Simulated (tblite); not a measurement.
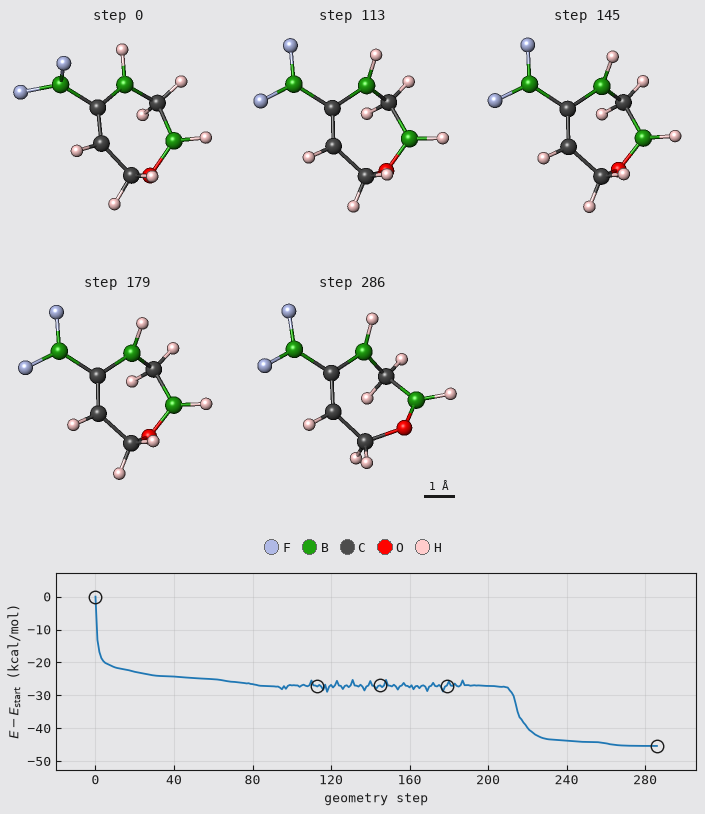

Frames of a relaxation of C4H7B3F2O, marked on the history of the run. A ball-and-stick model, seen at a tilt.

All numbers below come from GFN2-xTB geometry optimisation, gas phase (tblite). 

**Describe the path.**

The atom that moves furthest after the best rigid fit is an F atom (1.62 Å). By element the largest moves are F 1.62 Å, H 1.24 Å, O 1.17 Å, B 0.45 Å, C 0.33 Å. Near-neighbour distances that change, for instance: B–F 1.461 → 1.320 Å, B–O 1.445 → 1.325 Å, B–F 1.435 → 1.326 Å, C–O 1.366 → 1.409 Å. Among the angles between lasting bonds that change: C–O–B 115.4° → 127.1°, C–B–C 127.0° → 118.3°, C–B–H 114.1° → 121.9°. Among other motions, torsion angles change about C–O by about 115°, B–O by about 100°, B–C by about 85°. After 286 geometry steps the energy has fallen by 45.4 kcal/mol. From step 0 to 113: an F atom moves most (1.70 Å), energy −27.3 kcal/mol. From step 113 to 145: an H atom moves most (0.19 Å), energy +0.34 kcal/mol. From step 145 to 179: an F atom moves most (0.06 Å), energy −0.05 kcal/mol. From step 179 to 286: O and H atoms move most (1.18 Å), energy −18.4 kcal/mol.

```json
{"step": "0", "E − E(0), kcal/mol": "0.00"}
{"step": "1", "E − E(0), kcal/mol": "-13.16"}
{"step": "2", "E − E(0), kcal/mol": "-16.82"}
{"step": "3", "E − E(0), kcal/mol": "-18.67"}
{"step": "4", "E − E(0), kcal/mol": "-19.58"}
{"step": "5", "E − E(0), kcal/mol": "-20.14"}
{"step": "6", "E − E(0), kcal/mol": "-20.43"}
{"step": "7", "E − E(0), kcal/mol": "-20.71"}
{"step": "8", "E − E(0), kcal/mol": "-20.98"}
{"step": "9", "E − E(0), kcal/mol": "-21.27"}
{"step": "10", "E − E(0), kcal/mol": "-21.50"}
{"step": "25", "E − E(0), kcal/mol": "-23.42"}
{"step": "39", "E − E(0), kcal/mol": "-24.25"}
{"step": "54", "E − E(0), kcal/mol": "-24.89"}
{"step": "68", "E − E(0), kcal/mol": "-25.76"}
{"step": "83", "E − E(0), kcal/mol": "-26.99"}
{"step": "97", "E − E(0), kcal/mol": "-28.01"}
{"step": "112", "E − E(0), kcal/mol": "-27.01"}
{"step": "126", "E − E(0), kcal/mol": "-28.07"}
{"step": "141", "E − E(0), kcal/mol": "-27.05"}
{"step": "155", "E − E(0), kcal/mol": "-27.25"}
{"step": "170", "E − E(0), kcal/mol": "-27.32"}
{"step": "184", "E − E(0), kcal/mol": "-27.11"}
{"step": "199", "E − E(0), kcal/mol": "-27.12"}
{"step": "213", "E − E(0), kcal/mol": "-30.18"}
{"step": "228", "E − E(0), kcal/mol": "-43.00"}
{"step": "242", "E − E(0), kcal/mol": "-43.87"}
{"step": "257", "E − E(0), kcal/mol": "-44.30"}
{"step": "271", "E − E(0), kcal/mol": "-45.29"}
{"step": "286", "E − E(0), kcal/mol": "-45.37"}
```

Cost: the GFN2-xTB geometry optimisation behind this (17 atoms in its input) took 3.8 s of wall time on one thread of Arm Neoverse N1, with a peak memory of 0.18 GiB. The host was shared, so the time is rough.
